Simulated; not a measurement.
# Run report: ZrHClOF3, molecular dynamics (part 1 of 3)

ZrHClOF3, multiplicity 2, computed with UKS BLYP-D4/def2-SVP.

It belongs to a series of runs on one base structure; here: dynamics from the highest image of the converged band. Figures and captions count atoms from 1; the log counts them from 0 in places.

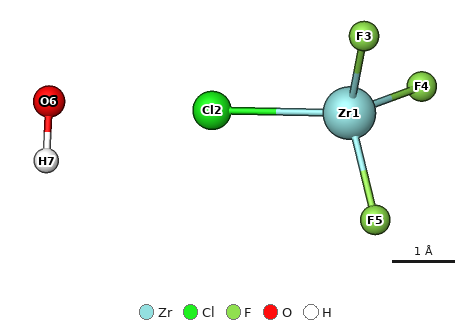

**Figure 1.** The structure as given in the input (ball-and-stick view, seen at a tilt; atoms are numbered from 1 in the order of the input). Sticks mark near contacts.

Input file:
```yaml
crystal:
  periodic: [false, false, false]
  atoms:
    - { symbol: Zr, position_ang: [0.001292, 0.003086, -0.04383] }
    - { symbol: Cl, position_ang: [-0.017271, -0.025992, 2.328581] }
    - { symbol: F, position_ang: [1.800574, 0.008295, -0.686012] }
    - { symbol: F, position_ang: [-0.899379, 1.560431, -0.686783] }
    - { symbol: F, position_ang: [-0.891713, -1.549502, -0.709885] }
    - { symbol: O, position_ang: [0.012476, 0.019506, 5.151983] }
    - { symbol: H, position_ang: [-0.518479, -0.816922, 5.095144] }
magnetization:
  spin_polarized: true
  initial_magnetization: 1
basis:
  gaussian: { orbitals: def2-SVP }
hamiltonian:
  xc: blyp
  dispersion: d4
md:
  timestep: 0.5
  n_steps: 200
  ensemble: nve
  temperature: 300.0
  initial_velocities: maxwell_boltzmann
  seed: 4902
```

Run as:
```bash
dft run input.yaml --threads 4 --pin off --max-ram 5120MiB --backend cpu --events-out ev --progress --plain --runs-dir out
```

What the program printed:
```
Engine: dft, aarch64-unknown-linux-gnu
Functional definition: BLYP
  parameter beta = 0.0042
  parameter a = 0.04918
  parameter b = 0.132
  parameter c = 0.2533
  parameter d = 0.349
  exchange = b88_x(beta = beta)
  correlation = lyp_c(a = a, b = b, c = c, d = d)
1118 factors; their error is unknown
mean field evaluation 1: about -23985.6282 eV, gradient 6.8e1 eV
mean field evaluation 2: about -23533.1659 eV, gradient 2.3e2 eV
mean field evaluation 4: about -23663.8175 eV, gradient 1.3e2 eV
mean field evaluation 8: about -24009.9371 eV, gradient 5.1e0 eV
mean field evaluation 16: about -24009.9995 eV, gradient 2.8e-2 eV
mean field evaluation 32: about -24009.9996 eV, gradient 3.4e-7 eV
mean field -24009.99958951 eV, -882.3512103521 hartree, gradient 3.4e-7 eV, S^2 0.751593; 3 other end points of the search recorded, 0 dependent functions left out
the calculation of the forces begins
reference -24010.00000984 eV, -882.3512257991 hartree; 33, 32 occupied and 77, 78 virtual orbitals, 1118 factors
md step     0: t =     0.00 fs  T =   300.0 K  F+E_penalty+E_count = -24010.27801317 eV  E_kin = 0.193890 eV  conserved = -24010.08412317 eV  (192 SCF iters)
these checks for a lower state are left out or cut short: starts, cluster_reference, orbital_swaps, neighbouring_geometries, increment
1118 factors; their error is unknown
mean field -24009.99872731 eV, -882.3511786668 hartree, gradient 3.4e-6 eV, S^2 0.751571; 0 other end points of the search recorded, 0 dependent functions left out
the calculation of the forces begins
reference -24009.99914712 eV, -882.3511940949 hartree; 33, 32 occupied and 77, 78 virtual orbitals, 1118 factors
md step     1: t =     0.50 fs  T =   298.5 K  F+E_penalty+E_count = -24010.27700295 eV  E_kin = 0.192908 eV  conserved = -24010.08409479 eV  (50 SCF iters, 3 dispersion substeps)
[... from here on the SCF iterations and repeated set-up lines of each step are left out, up to the last step ...]
md step     2: t =     1.00 fs  T =   294.1 K  F+E_penalty+E_count = -24010.27408208 eV  E_kin = 0.190062 eV  conserved = -24010.08401999 eV  (50 SCF iters, 3 dispersion substeps)
md step     3: t =     1.50 fs  T =   288.5 K  F+E_penalty+E_count = -24010.27038454 eV  E_kin = 0.186454 eV  conserved = -24010.08393097 eV  (51 SCF iters, 3 dispersion substeps)
md step     4: t =     2.00 fs  T =   283.7 K  F+E_penalty+E_count = -24010.26725737 eV  E_kin = 0.183385 eV  conserved = -24010.08387208 eV  (50 SCF iters, 3 dispersion substeps)
md step     5: t =     2.50 fs  T =   281.2 K  F+E_penalty+E_count = -24010.26558975 eV  E_kin = 0.181715 eV  conserved = -24010.08387442 eV  (50 SCF iters, 3 dispersion substeps)
md step     6: t =     3.00 fs  T =   280.7 K  F+E_penalty+E_count = -24010.26534664 eV  E_kin = 0.181411 eV  conserved = -24010.08393583 eV  (52 SCF iters, 3 dispersion substeps)
md step     7: t =     3.50 fs  T =   281.0 K  F+E_penalty+E_count = -24010.26560147 eV  E_kin = 0.181579 eV  conserved = -24010.08402229 eV  (52 SCF iters, 3 dispersion substeps)
md step     8: t =     4.00 fs  T =   280.0 K  F+E_penalty+E_count = -24010.26504616 eV  E_kin = 0.180956 eV  conserved = -24010.08408970 eV  (52 SCF iters, 3 dispersion substeps)
md step     9: t =     4.50 fs  T =   276.3 K  F+E_penalty+E_count = -24010.26265930 eV  E_kin = 0.178551 eV  conserved = -24010.08410851 eV  (52 SCF iters, 3 dispersion substeps)
md step    10: t =     5.00 fs  T =   269.4 K  F+E_penalty+E_count = -24010.25816389 eV  E_kin = 0.174089 eV  conserved = -24010.08407497 eV  (52 SCF iters, 3 dispersion substeps)
md step    11: t =     5.50 fs  T =   260.1 K  F+E_penalty+E_count = -24010.25209469 eV  E_kin = 0.168088 eV  conserved = -24010.08400718 eV  (91 SCF iters, 3 dispersion substeps)
md step    12: t =     6.00 fs  T =   250.0 K  F+E_penalty+E_count = -24010.24552681 eV  E_kin = 0.161594 eV  conserved = -24010.08393275 eV  (91 SCF iters, 3 dispersion substeps)
md step    13: t =     6.50 fs  T =   241.0 K  F+E_penalty+E_count = -24010.23964475 eV  E_kin = 0.155767 eV  conserved = -24010.08387753 eV  (90 SCF iters, 3 dispersion substeps)
md step    14: t =     7.00 fs  T =   234.4 K  F+E_penalty+E_count = -24010.23532993 eV  E_kin = 0.151471 eV  conserved = -24010.08385861 eV  (87 SCF iters, 3 dispersion substeps)
md step    15: t =     7.50 fs  T =   230.5 K  F+E_penalty+E_count = -24010.23288462 eV  E_kin = 0.149004 eV  conserved = -24010.08388110 eV  (90 SCF iters, 3 dispersion substeps)
md step    16: t =     8.00 fs  T =   229.0 K  F+E_penalty+E_count = -24010.23194883 eV  E_kin = 0.148011 eV  conserved = -24010.08393741 eV  (89 SCF iters, 3 dispersion substeps)
md step    17: t =     8.50 fs  T =   228.4 K  F+E_penalty+E_count = -24010.23162379 eV  E_kin = 0.147615 eV  conserved = -24010.08400836 eV  (90 SCF iters, 3 dispersion substeps)
md step    18: t =     9.00 fs  T =   227.0 K  F+E_penalty+E_count = -24010.23078171 eV  E_kin = 0.146715 eV  conserved = -24010.08406703 eV  (92 SCF iters, 3 dispersion substeps)
md step    19: t =     9.50 fs  T =   223.4 K  F+E_penalty+E_count = -24010.22849394 eV  E_kin = 0.144407 eV  conserved = -24010.08408648 eV  (91 SCF iters, 3 dispersion substeps)
md step    20: t =    10.00 fs  T =   217.2 K  F+E_penalty+E_count = -24010.22444690 eV  E_kin = 0.140395 eV  conserved = -24010.08405235 eV  (92 SCF iters, 3 dispersion substeps)
md step    21: t =    10.50 fs  T =   209.2 K  F+E_penalty+E_count = -24010.21915689 eV  E_kin = 0.135183 eV  conserved = -24010.08397373 eV  (92 SCF iters, 3 dispersion substeps)
md step    22: t =    11.00 fs  T =   201.0 K  F+E_penalty+E_count = -24010.21381984 eV  E_kin = 0.129935 eV  conserved = -24010.08388485 eV  (93 SCF iters, 3 dispersion substeps)
md step    23: t =    11.50 fs  T =   194.9 K  F+E_penalty+E_count = -24010.20978366 eV  E_kin = 0.125953 eV  conserved = -24010.08383025 eV  (82 SCF iters, 3 dispersion substeps)
md step    24: t =    12.00 fs  T =   191.9 K  F+E_penalty+E_count = -24010.20787443 eV  E_kin = 0.124035 eV  conserved = -24010.08383898 eV  (57 SCF iters, 3 dispersion substeps)
md step    25: t =    12.50 fs  T =   191.9 K  F+E_penalty+E_count = -24010.20796100 eV  E_kin = 0.124055 eV  conserved = -24010.08390564 eV  (93 SCF iters, 3 dispersion substeps)
md step    26: t =    13.00 fs  T =   193.5 K  F+E_penalty+E_count = -24010.20903535 eV  E_kin = 0.125041 eV  conserved = -24010.08399412 eV  (83 SCF iters, 3 dispersion substeps)
md step    27: t =    13.50 fs  T =   194.5 K  F+E_penalty+E_count = -24010.20975534 eV  E_kin = 0.125695 eV  conserved = -24010.08406036 eV  (92 SCF iters, 3 dispersion substeps)
md step    28: t =    14.00 fs  T =   193.5 K  F+E_penalty+E_count = -24010.20911302 eV  E_kin = 0.125036 eV  conserved = -24010.08407671 eV  (93 SCF iters, 3 dispersion substeps)
md step    29: t =    14.50 fs  T =   190.0 K  F+E_penalty+E_count = -24010.20686502 eV  E_kin = 0.122823 eV  conserved = -24010.08404165 eV  (93 SCF iters, 3 dispersion substeps)
md step    30: t =    15.00 fs  T =   185.0 K  F+E_penalty+E_count = -24010.20356591 eV  E_kin = 0.119591 eV  conserved = -24010.08397482 eV  (86 SCF iters, 3 dispersion substeps)
md step    31: t =    15.50 fs  T =   180.1 K  F+E_penalty+E_count = -24010.20027318 eV  E_kin = 0.116369 eV  conserved = -24010.08390415 eV  (86 SCF iters, 3 dispersion substeps)
md step    32: t =    16.00 fs  T =   176.8 K  F+E_penalty+E_count = -24010.19810967 eV  E_kin = 0.114255 eV  conserved = -24010.08385505 eV  (87 SCF iters, 3 dispersion substeps)
md step    33: t =    16.50 fs  T =   176.4 K  F+E_penalty+E_count = -24010.19785810 eV  E_kin = 0.114014 eV  conserved = -24010.08384363 eV  (63 SCF iters, 3 dispersion substeps)
md step    34: t =    17.00 fs  T =   179.2 K  F+E_penalty+E_count = -24010.19970086 eV  E_kin = 0.115827 eV  conserved = -24010.08387375 eV  (63 SCF iters, 3 dispersion substeps)
md step    35: t =    17.50 fs  T =   184.5 K  F+E_penalty+E_count = -24010.20315709 eV  E_kin = 0.119221 eV  conserved = -24010.08393655 eV  (61 SCF iters, 3 dispersion substeps)
md step    36: t =    18.00 fs  T =   190.6 K  F+E_penalty+E_count = -24010.20722737 eV  E_kin = 0.123216 eV  conserved = -24010.08401161 eV  (102 SCF iters, 3 dispersion substeps)
md step    37: t =    18.50 fs  T =   196.0 K  F+E_penalty+E_count = -24010.21072193 eV  E_kin = 0.126651 eV  conserved = -24010.08407142 eV  (91 SCF iters, 3 dispersion substeps)
md step    38: t =    19.00 fs  T =   199.0 K  F+E_penalty+E_count = -24010.21269770 eV  E_kin = 0.128608 eV  conserved = -24010.08408954 eV  (90 SCF iters, 3 dispersion substeps)
md step    39: t =    19.50 fs  T =   199.3 K  F+E_penalty+E_count = -24010.21286555 eV  E_kin = 0.128812 eV  conserved = -24010.08405343 eV  (82 SCF iters, 3 dispersion substeps)
md step    40: t =    20.00 fs  T =   197.7 K  F+E_penalty+E_count = -24010.21177516 eV  E_kin = 0.127800 eV  conserved = -24010.08397496 eV  (93 SCF iters, 3 dispersion substeps)
md step    41: t =    20.50 fs  T =   196.1 K  F+E_penalty+E_count = -24010.21062142 eV  E_kin = 0.126731 eV  conserved = -24010.08389064 eV  (94 SCF iters, 3 dispersion substeps)
md step    42: t =    21.00 fs  T =   196.3 K  F+E_penalty+E_count = -24010.21068333 eV  E_kin = 0.126838 eV  conserved = -24010.08384491 eV  (95 SCF iters, 3 dispersion substeps)
md step    43: t =    21.50 fs  T =   199.3 K  F+E_penalty+E_count = -24010.21265257 eV  E_kin = 0.128789 eV  conserved = -24010.08386377 eV  (95 SCF iters, 3 dispersion substeps)
md step    44: t =    22.00 fs  T =   204.7 K  F+E_penalty+E_count = -24010.21624262 eV  E_kin = 0.132305 eV  conserved = -24010.08393793 eV  (96 SCF iters, 3 dispersion substeps)
md step    45: t =    22.50 fs  T =   210.9 K  F+E_penalty+E_count = -24010.22032834 eV  E_kin = 0.136300 eV  conserved = -24010.08402881 eV  (94 SCF iters, 3 dispersion substeps)
md step    46: t =    23.00 fs  T =   215.7 K  F+E_penalty+E_count = -24010.22352575 eV  E_kin = 0.139433 eV  conserved = -24010.08409291 eV  (113 SCF iters, 3 dispersion substeps)
md step    47: t =    23.50 fs  T =   217.8 K  F+E_penalty+E_count = -24010.22485437 eV  E_kin = 0.140749 eV  conserved = -24010.08410509 eV  (94 SCF iters, 3 dispersion substeps)
md step    48: t =    24.00 fs  T =   216.7 K  F+E_penalty+E_count = -24010.22413082 eV  E_kin = 0.140064 eV  conserved = -24010.08406658 eV  (93 SCF iters, 3 dispersion substeps)
md step    49: t =    24.50 fs  T =   213.5 K  F+E_penalty+E_count = -24010.22196071 eV  E_kin = 0.137962 eV  conserved = -24010.08399864 eV  (95 SCF iters, 3 dispersion substeps)
md step    50: t =    25.00 fs  T =   209.6 K  F+E_penalty+E_count = -24010.21941742 eV  E_kin = 0.135488 eV  conserved = -24010.08392950 eV  (94 SCF iters, 3 dispersion substeps)
md step    51: t =    25.50 fs  T =   206.9 K  F+E_penalty+E_count = -24010.21759907 eV  E_kin = 0.133715 eV  conserved = -24010.08388388 eV  (92 SCF iters, 3 dispersion substeps)
md step    52: t =    26.00 fs  T =   206.3 K  F+E_penalty+E_count = -24010.21723352 eV  E_kin = 0.133357 eV  conserved = -24010.08387662 eV  (94 SCF iters, 3 dispersion substeps)
md step    53: t =    26.50 fs  T =   208.2 K  F+E_penalty+E_count = -24010.21843801 eV  E_kin = 0.134528 eV  conserved = -24010.08391011 eV  (94 SCF iters, 3 dispersion substeps)
md step    54: t =    27.00 fs  T =   211.5 K  F+E_penalty+E_count = -24010.22067980 eV  E_kin = 0.136706 eV  conserved = -24010.08397413 eV  (94 SCF iters, 3 dispersion substeps)
md step    55: t =    27.50 fs  T =   214.9 K  F+E_penalty+E_count = -24010.22294383 eV  E_kin = 0.138897 eV  conserved = -24010.08404702 eV  (93 SCF iters, 3 dispersion substeps)
md step    56: t =    28.00 fs  T =   216.6 K  F+E_penalty+E_count = -24010.22407908 eV  E_kin = 0.139978 eV  conserved = -24010.08410088 eV  (94 SCF iters, 3 dispersion substeps)
md step    57: t =    28.50 fs  T =   215.3 K  F+E_penalty+E_count = -24010.22324099 eV  E_kin = 0.139131 eV  conserved = -24010.08411016 eV  (85 SCF iters, 3 dispersion substeps)
md step    58: t =    29.00 fs  T =   210.8 K  F+E_penalty+E_count = -24010.22028326 eV  E_kin = 0.136219 eV  conserved = -24010.08406474 eV  (84 SCF iters, 3 dispersion substeps)
md step    59: t =    29.50 fs  T =   204.1 K  F+E_penalty+E_count = -24010.21590440 eV  E_kin = 0.131925 eV  conserved = -24010.08397971 eV  (85 SCF iters, 3 dispersion substeps)
md step    60: t =    30.00 fs  T =   197.3 K  F+E_penalty+E_count = -24010.21140511 eV  E_kin = 0.127511 eV  conserved = -24010.08389369 eV  (57 SCF iters, 3 dispersion substeps)
md step    61: t =    30.50 fs  T =   192.2 K  F+E_penalty+E_count = -24010.20809517 eV  E_kin = 0.124245 eV  conserved = -24010.08385043 eV  (56 SCF iters, 3 dispersion substeps)
md step    62: t =    31.00 fs  T =   189.9 K  F+E_penalty+E_count = -24010.20663299 eV  E_kin = 0.122761 eV  conserved = -24010.08387247 eV  (54 SCF iters, 3 dispersion substeps)
md step    63: t =    31.50 fs  T =   189.9 K  F+E_penalty+E_count = -24010.20668773 eV  E_kin = 0.122741 eV  conserved = -24010.08394631 eV  (95 SCF iters, 3 dispersion substeps)
md step    64: t =    32.00 fs  T =   190.5 K  F+E_penalty+E_count = -24010.20714120 eV  E_kin = 0.123110 eV  conserved = -24010.08403146 eV  (84 SCF iters, 3 dispersion substeps)
md step    65: t =    32.50 fs  T =   189.7 K  F+E_penalty+E_count = -24010.20669758 eV  E_kin = 0.122612 eV  conserved = -24010.08408564 eV  (88 SCF iters, 3 dispersion substeps)
md step    66: t =    33.00 fs  T =   186.4 K  F+E_penalty+E_count = -24010.20452868 eV  E_kin = 0.120442 eV  conserved = -24010.08408681 eV  (89 SCF iters, 3 dispersion substeps)
md step    67: t =    33.50 fs  T =   180.4 K  F+E_penalty+E_count = -24010.20062150 eV  E_kin = 0.116582 eV  conserved = -24010.08403915 eV  (97 SCF iters, 3 dispersion substeps)
md step    68: t =    34.00 fs  T =   172.9 K  F+E_penalty+E_count = -24010.19572439 eV  E_kin = 0.111759 eV  conserved = -24010.08396553 eV  (99 SCF iters, 3 dispersion substeps)
md step    69: t =    34.50 fs  T =   165.7 K  F+E_penalty+E_count = -24010.19099992 eV  E_kin = 0.107106 eV  conserved = -24010.08389432 eV  (100 SCF iters, 3 dispersion substeps)
md step    70: t =    35.00 fs  T =   160.5 K  F+E_penalty+E_count = -24010.18757837 eV  E_kin = 0.103729 eV  conserved = -24010.08384941 eV  (100 SCF iters, 3 dispersion substeps)
md step    71: t =    35.50 fs  T =   158.3 K  F+E_penalty+E_count = -24010.18617528 eV  E_kin = 0.102331 eV  conserved = -24010.08384434 eV  (96 SCF iters, 3 dispersion substeps)
md step    72: t =    36.00 fs  T =   159.4 K  F+E_penalty+E_count = -24010.18687175 eV  E_kin = 0.102992 eV  conserved = -24010.08388014 eV  (123 SCF iters, 3 dispersion substeps)
md step    73: t =    36.50 fs  T =   162.7 K  F+E_penalty+E_count = -24010.18909782 eV  E_kin = 0.105153 eV  conserved = -24010.08394516 eV  (100 SCF iters, 3 dispersion substeps)
md step    74: t =    37.00 fs  T =   166.8 K  F+E_penalty+E_count = -24010.19182163 eV  E_kin = 0.107805 eV  conserved = -24010.08401688 eV  (98 SCF iters, 3 dispersion substeps)
md step    75: t =    37.50 fs  T =   170.0 K  F+E_penalty+E_count = -24010.19391024 eV  E_kin = 0.109843 eV  conserved = -24010.08406726 eV  (94 SCF iters, 3 dispersion substeps)
md step    76: t =    38.00 fs  T =   171.0 K  F+E_penalty+E_count = -24010.19457308 eV  E_kin = 0.110501 eV  conserved = -24010.08407187 eV  (93 SCF iters, 3 dispersion substeps)
md step    77: t =    38.50 fs  T =   169.8 K  F+E_penalty+E_count = -24010.19373473 eV  E_kin = 0.109712 eV  conserved = -24010.08402310 eV  (55 SCF iters, 3 dispersion substeps)
md step    78: t =    39.00 fs  T =   167.4 K  F+E_penalty+E_count = -24010.19214232 eV  E_kin = 0.108203 eV  conserved = -24010.08393896 eV  (55 SCF iters, 3 dispersion substeps)
md step    79: t =    39.50 fs  T =   165.9 K  F+E_penalty+E_count = -24010.19107877 eV  E_kin = 0.107219 eV  conserved = -24010.08385966 eV  (56 SCF iters, 3 dispersion substeps)
md step    80: t =    40.00 fs  T =   167.0 K  F+E_penalty+E_count = -24010.19174735 eV  E_kin = 0.107920 eV  conserved = -24010.08382759 eV  (55 SCF iters, 3 dispersion substeps)
md step    81: t =    40.50 fs  T =   171.4 K  F+E_penalty+E_count = -24010.19463219 eV  E_kin = 0.110771 eV  conserved = -24010.08386150 eV  (95 SCF iters, 3 dispersion substeps)
md step    82: t =    41.00 fs  T =   178.4 K  F+E_penalty+E_count = -24010.19921765 eV  E_kin = 0.115274 eV  conserved = -24010.08394402 eV  (100 SCF iters, 3 dispersion substeps)
md step    83: t =    41.50 fs  T =   186.0 K  F+E_penalty+E_count = -24010.20424836 eV  E_kin = 0.120215 eV  conserved = -24010.08403317 eV  (100 SCF iters, 3 dispersion substeps)
md step    84: t =    42.00 fs  T =   192.3 K  F+E_penalty+E_count = -24010.20836193 eV  E_kin = 0.124274 eV  conserved = -24010.08408805 eV  (101 SCF iters, 3 dispersion substeps)
md step    85: t =    42.50 fs  T =   195.9 K  F+E_penalty+E_count = -24010.21071429 eV  E_kin = 0.126625 eV  conserved = -24010.08408949 eV  (98 SCF iters, 3 dispersion substeps)
md step    86: t =    43.00 fs  T =   196.9 K  F+E_penalty+E_count = -24010.21128502 eV  E_kin = 0.127241 eV  conserved = -24010.08404398 eV  (99 SCF iters, 3 dispersion substeps)
md step    87: t =    43.50 fs  T =   196.2 K  F+E_penalty+E_count = -24010.21078708 eV  E_kin = 0.126812 eV  conserved = -24010.08397536 eV  (97 SCF iters, 3 dispersion substeps)
md step    88: t =    44.00 fs  T =   195.6 K  F+E_penalty+E_count = -24010.21030348 eV  E_kin = 0.126392 eV  conserved = -24010.08391164 eV  (97 SCF iters, 3 dispersion substeps)
md step    89: t =    44.50 fs  T =   196.5 K  F+E_penalty+E_count = -24010.21084518 eV  E_kin = 0.126970 eV  conserved = -24010.08387557 eV  (103 SCF iters, 3 dispersion substeps)
md step    90: t =    45.00 fs  T =   199.8 K  F+E_penalty+E_count = -24010.21298599 eV  E_kin = 0.129107 eV  conserved = -24010.08387931 eV  (105 SCF iters, 3 dispersion substeps)
md step    91: t =    45.50 fs  T =   205.4 K  F+E_penalty+E_count = -24010.21666540 eV  E_kin = 0.132743 eV  conserved = -24010.08392244 eV  (103 SCF iters, 3 dispersion substeps)
md step    92: t =    46.00 fs  T =   212.3 K  F+E_penalty+E_count = -24010.22119512 eV  E_kin = 0.137203 eV  conserved = -24010.08399210 eV  (111 SCF iters, 3 dispersion substeps)
md step    93: t =    46.50 fs  T =   218.8 K  F+E_penalty+E_count = -24010.22546797 eV  E_kin = 0.141403 eV  conserved = -24010.08406500 eV  (107 SCF iters, 3 dispersion substeps)
md step    94: t =    47.00 fs  T =   223.1 K  F+E_penalty+E_count = -24010.22833084 eV  E_kin = 0.144218 eV  conserved = -24010.08411306 eV  (108 SCF iters, 3 dispersion substeps)
md step    95: t =    47.50 fs  T =   224.2 K  F+E_penalty+E_count = -24010.22902744 eV  E_kin = 0.144914 eV  conserved = -24010.08411302 eV  (51 SCF iters, 3 dispersion substeps)
md step    96: t =    48.00 fs  T =   222.0 K  F+E_penalty+E_count = -24010.22755211 eV  E_kin = 0.143493 eV  conserved = -24010.08405957 eV  (99 SCF iters, 3 dispersion substeps)
md step    97: t =    48.50 fs  T =   217.8 K  F+E_penalty+E_count = -24010.22472225 eV  E_kin = 0.140749 eV  conserved = -24010.08397306 eV  (112 SCF iters, 3 dispersion substeps)
md step    98: t =    49.00 fs  T =   213.5 K  F+E_penalty+E_count = -24010.22185520 eV  E_kin = 0.137960 eV  conserved = -24010.08389482 eV  (101 SCF iters, 3 dispersion substeps)
md step    99: t =    49.50 fs  T =   210.8 K  F+E_penalty+E_count = -24010.22013750 eV  E_kin = 0.136272 eV  conserved = -24010.08386592 eV  (149 SCF iters, 3 dispersion substeps)
md step   100: t =    50.00 fs  T =   210.6 K  F+E_penalty+E_count = -24010.22000636 eV  E_kin = 0.136105 eV  conserved = -24010.08390185 eV  (95 SCF iters, 3 dispersion substeps)
md step   101: t =    50.50 fs  T =   211.9 K  F+E_penalty+E_count = -24010.22091698 eV  E_kin = 0.136935 eV  conserved = -24010.08398236 eV  (111 SCF iters, 3 dispersion substeps)
md step   102: t =    51.00 fs  T =   212.9 K  F+E_penalty+E_count = -24010.22164553 eV  E_kin = 0.137581 eV  conserved = -24010.08406490 eV  (100 SCF iters, 3 dispersion substeps)
```

Cost: the BLYP-D4/def2-SVP dynamics run behind this (7 atoms in its input) took 19 min on 4 threads of Arm Neoverse V2, with a peak memory of 0.29 GiB. The host was shared, so the time is rough. The program was a development build.
